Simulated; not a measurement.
## GaClF (charge −1): geometry relaxation

System: GaClF, charge −1.
Method: PBE0/def2-SVP, RKS.

The geometry comes from this level: PBE0-D4/def2-TZVP. Figures and captions count atoms from 1; the log counts them from 0 in places.

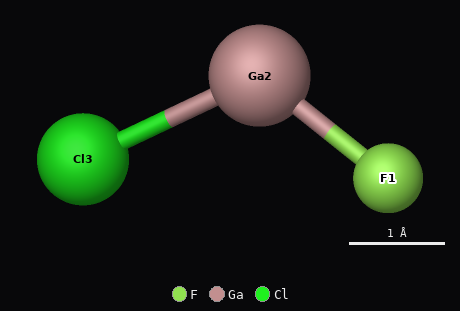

Figure 1. The starting structure (ball-and-stick view, seen at a tilt; atoms are numbered from 1 in the order of the input). Sticks mark near contacts.

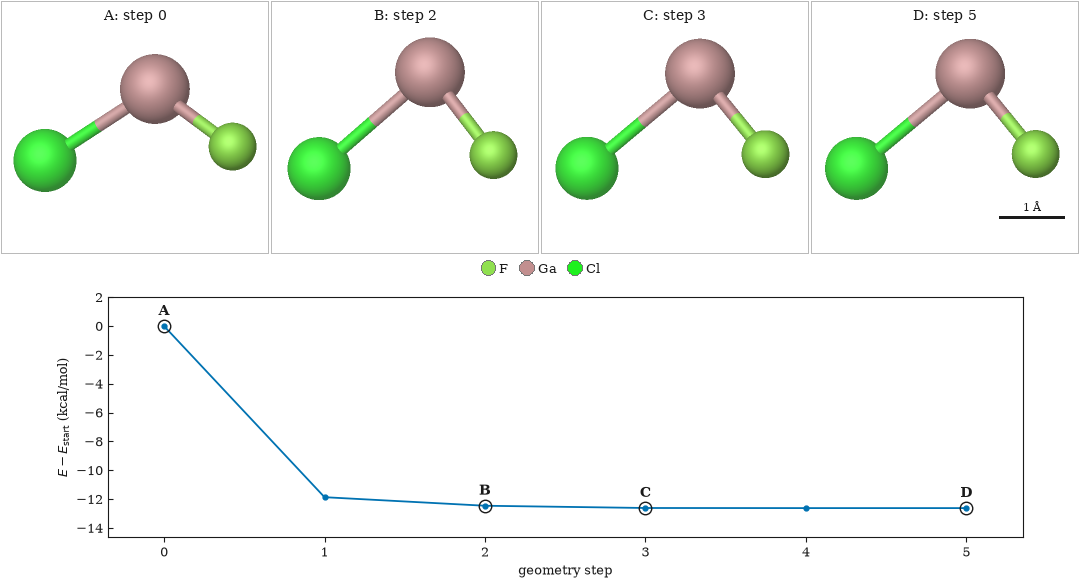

Figure 2. Frames of the relaxation (ball-and-stick view, seen at a tilt) above the curves, on which the letters mark them (the first geometry is step 0 here and step 1 in the log).

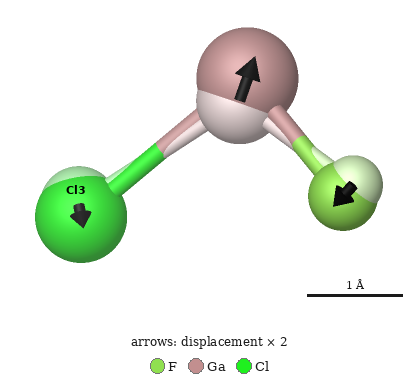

Figure 3. Start (faint) and end (solid) with the displacements as black arrows, magnified 2 times (ball-and-stick view, seen at a tilt). The two geometries are laid on each other by the best rigid fit. The energy falls by 12.6 kcal/mol in 5 geometry steps. Largest force component: 3.4 eV/Å at the start, 0.0055 eV/Å at the end. The atom that moves furthest after the best rigid fit is Ga2 (0.25 Å). By element the largest moves are Ga 0.25 Å, F 0.16 Å, Cl 0.13 Å. Among the contacts that change: Ga2–Cl3 2.157 → 2.387 Å, F1–Ga2 1.758 → 1.833 Å. Among the angles that change: F1–Ga2–Cl3 117.7° → 97.9°. (Atoms are counted from 1 in the order of the input.)

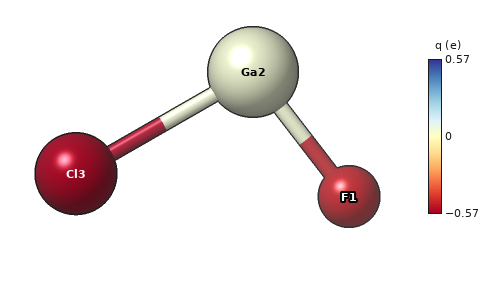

Figure 4. Mulliken charges, as the colour of each atom (ball-and-stick view, seen on its broad side; atoms are numbered from 1 in the order of the input). By element: F −0.50, Ga +0.04 and Cl −0.55 e.

These pictures come from the run below.

### Input file
```yaml
crystal:
  periodic: [false, false, false]
  atoms:
    - symbol: F
      position_ang: [-1.421100, 0.295900, -0.754800]
    - symbol: Ga
      position_ang: [0.066400, 0.649600, 0.112200]
    - symbol: Cl
      position_ang: [1.343900, -1.010300, 0.629300]
basis:
  gaussian:
    orbitals: def2-SVP
total_charge: -1
hamiltonian:
  xc: {name: PBE0}
relax: {}
```

Launch command:
```bash
dft run job.yaml --threads 1 --pin off --max-ram 3480MiB --events-out events.jsonl --progress --plain --runs-dir runs
```

### Log
```
The last accepted step is kept in runs//last_step.txt (removed where the run ends without a failure and the disk answers)
Functional definition: PBE0
  name "PBE0"
  parameter a = 0.25
  parameter kappa = 0.804
  parameter beta = 0.06672455060314922
  exchange = (1 - a)*pbe_x(kappa = kappa, mu = beta*pi^2/3) + a*exact_x
  correlation = pbe_c(beta = beta)
645 factors; integrals over basis functions are off by at most 3.6e-4 eV
mean field evaluation 1: about -67594.0704 eV, gradient 2.0e1 eV
mean field evaluation 2: about -67593.8284 eV, gradient 2.5e1 eV
mean field evaluation 4: about -67594.7048 eV, gradient 9.4e-1 eV
mean field evaluation 8: about -67594.7145 eV, gradient 1.1e-2 eV
mean field -67594.71445526 eV, -2484.0599388879 hartree, gradient 6.0e-5 eV, S^2 0.000000; 0 other end points of the search recorded, 0 dependent functions left out
the calculation of the forces begins
reference -67594.71447842 eV, -2484.0599397388 hartree; 29, 29 occupied and 35, 35 virtual orbitals, 645 factors
relax step   1: F+E_penalty+E_count = -67594.71445526 eV  Δ(F+E_penalty+E_count) = +0.000e0 eV  max|allowed force component| = 3.443e0 eV/Å  Δτ_max = 0.0000 Å  (25 SCF iters, accepted)
these checks for a lower state are left out or cut short: starts, cluster_reference, orbital_swaps, neighbouring_geometries, increment
645 factors; integrals over basis functions are off by at most 3.2e-4 eV
mean field evaluation 16: about -67595.2207 eV, gradient 3.5e-1 eV
mean field -67595.22890771 eV, -2484.0788446667 hartree, gradient 1.4e-5 eV, S^2 0.000000; 0 other end points of the search recorded, 0 dependent functions left out
the calculation of the forces begins
reference -67595.22893061 eV, -2484.0788455081 hartree; 29, 29 occupied and 35, 35 virtual orbitals, 645 factors
relax step   2: F+E_penalty+E_count = -67595.22890771 eV  Δ(F+E_penalty+E_count) = -5.145e-1 eV  max|allowed force component| = 7.923e-1 eV/Å  Δτ_max = 0.1946 Å  (31 SCF iters, accepted)
these checks for a lower state are left out or cut short: starts, cluster_reference, orbital_swaps, neighbouring_geometries, increment
646 factors; integrals over basis functions are off by at most 3.1e-4 eV
mean field -67595.25463296 eV, -2484.0797900520 hartree, gradient 1.6e-5 eV, S^2 0.000000; 0 other end points of the search recorded, 0 dependent functions left out
the calculation of the forces begins
reference -67595.25465573 eV, -2484.0797908888 hartree; 29, 29 occupied and 35, 35 virtual orbitals, 646 factors
relax step   3: F+E_penalty+E_count = -67595.25463296 eV  Δ(F+E_penalty+E_count) = -2.573e-2 eV  max|allowed force component| = 1.657e-1 eV/Å  Δτ_max = 0.0749 Å  (31 SCF iters, accepted)
these checks for a lower state are left out or cut short: starts, cluster_reference, orbital_swaps, neighbouring_geometries, increment
645 factors; integrals over basis functions are off by at most 3.2e-4 eV
mean field evaluation 32: about -67595.2534 eV, gradient 1.1e-2 eV
mean field -67595.26140725 eV, -2484.0800390025 hartree, gradient 2.1e-5 eV, S^2 0.000000; 0 other end points of the search recorded, 0 dependent functions left out
the calculation of the forces begins
reference -67595.26143012 eV, -2484.0800398431 hartree; 29, 29 occupied and 35, 35 virtual orbitals, 645 factors
relax step   4: F+E_penalty+E_count = -67595.26140725 eV  Δ(F+E_penalty+E_count) = -6.774e-3 eV  max|allowed force component| = 6.834e-2 eV/Å  Δτ_max = 0.0388 Å  (29 SCF iters, accepted)
these checks for a lower state are left out or cut short: starts, cluster_reference, orbital_swaps, neighbouring_geometries, increment
645 factors; integrals over basis functions are off by at most 3.2e-4 eV
mean field -67595.26171910 eV, -2484.0800504628 hartree, gradient 9.5e-6 eV, S^2 0.000000; 0 other end points of the search recorded, 0 dependent functions left out
the calculation of the forces begins
reference -67595.26174198 eV, -2484.0800513038 hartree; 29, 29 occupied and 35, 35 virtual orbitals, 645 factors
relax step   5: F+E_penalty+E_count = -67595.26171910 eV  Δ(F+E_penalty+E_count) = -3.119e-4 eV  max|allowed force component| = 1.642e-2 eV/Å  Δτ_max = 0.0066 Å  (25 SCF iters, accepted)
these checks for a lower state are left out or cut short: starts, cluster_reference, orbital_swaps, neighbouring_geometries, increment
645 factors; integrals over basis functions are off by at most 3.2e-4 eV
mean field -67595.26172975 eV, -2484.0800508542 hartree, gradient 5.9e-5 eV, S^2 0.000000; 0 other end points of the search recorded, 0 dependent functions left out
the calculation of the forces begins
reference -67595.26175263 eV, -2484.0800516952 hartree; 29, 29 occupied and 35, 35 virtual orbitals, 645 factors
relax step   6: F+E_penalty+E_count = -67595.26172975 eV  Δ(F+E_penalty+E_count) = -1.065e-5 eV  max|allowed force component| = 5.470e-3 eV/Å  Δτ_max = 0.0008 Å  (20 SCF iters, accepted)
645 factors; integrals over basis functions are off by at most 3.2e-4 eV
mean field evaluation 64: about -67595.2617 eV, gradient 7.4e-5 eV
mean field -67595.26172975 eV, -2484.0800508542 hartree, gradient 5.9e-5 eV, S^2 0.000000; 1 other end points of the search recorded, 0 dependent functions left out
the calculation of the forces begins
reference -67595.26175263 eV, -2484.0800516952 hartree; 29, 29 occupied and 35, 35 virtual orbitals, 645 factors
Total energy: -67595.26175263 eV, -2484.0800516952 hartree
Atom 0 at    -1.356472     0.148708    -0.735964 Å, force    -0.005272    -0.003535    -0.003337 eV/Å
Atom 1 at     0.067513     0.898214     0.141621 Å, force     0.005470     0.004103     0.003513 eV/Å
Atom 2 at     1.278159    -1.111721     0.581043 Å, force    -0.000198    -0.000568    -0.000176 eV/Å
Dipole moment:     0.009718     0.169007     0.024977 e Å
```

### Trajectory as extended XYZ (Å, eV, eV/Å), 6 frames, from step=1 to step=6
```
3
Properties=species:S:1:pos:R:3:forces:R:3 step=1 energy=-67594.71445
F    -1.4211    0.2959   -0.7548   -1.4605  -1.1299  -0.9419
Ga    0.0664    0.6496    0.1122    0.3813   3.4434   0.6107
Cl    1.3439   -1.0103    0.6293    1.0792  -2.3136   0.3313
3
Properties=species:S:1:pos:R:3:forces:R:3 step=2 energy=-67595.22891
F    -1.3688    0.1712   -0.7402   -0.1444  -0.2277  -0.1065
Ga    0.0798    0.8415    0.1419   -0.0868   0.7923   0.0436
Cl    1.2782   -1.0775    0.5850    0.2312  -0.5647   0.0630
3
Properties=species:S:1:pos:R:3:forces:R:3 step=3 energy=-67595.25463
F    -1.3294    0.1185   -0.7244    0.0264   0.1423   0.0311
Ga    0.0787    0.9160    0.1499   -0.1657  -0.0549  -0.0984
Cl    1.2399   -1.0993    0.5612    0.1393  -0.0874   0.0672
3
Properties=species:S:1:pos:R:3:forces:R:3 step=4 energy=-67595.26141
F    -1.3551    0.1453   -0.7356    0.0395   0.0287   0.0253
Ga    0.0712    0.8979    0.1436   -0.0683   0.0100  -0.0368
Cl    1.2731   -1.1080    0.5787    0.0288  -0.0388   0.0115
3
Properties=species:S:1:pos:R:3:forces:R:3 step=5 energy=-67595.26172
F    -1.3571    0.1484   -0.7364    0.0159   0.0084   0.0098
Ga    0.0682    0.8984    0.1420   -0.0164  -0.0075  -0.0100
Cl    1.2781   -1.1116    0.5810    0.0005  -0.0008   0.0002
3
Properties=species:S:1:pos:R:3:forces:R:3 step=6 energy=-67595.26173
F    -1.3565    0.1487   -0.7360   -0.0053  -0.0035  -0.0033
Ga    0.0675    0.8982    0.1416    0.0055   0.0041   0.0035
Cl    1.2782   -1.1117    0.5810   -0.0002  -0.0006  -0.0002
```

### Summary

| quantity | value |
| --- | --- |
| outcome | converged |
| total energy | −2484.080052 hartree |
| basis functions | 64 |
| largest force | 0.008 eV/Å |
| SCF solution under orbital rotations | stable |
| hardware | 1 thread of Arm Neoverse V2, 24 GiB of memory available, shared host |
| wall time | 12 s |
| peak memory | 0.12 GiB |
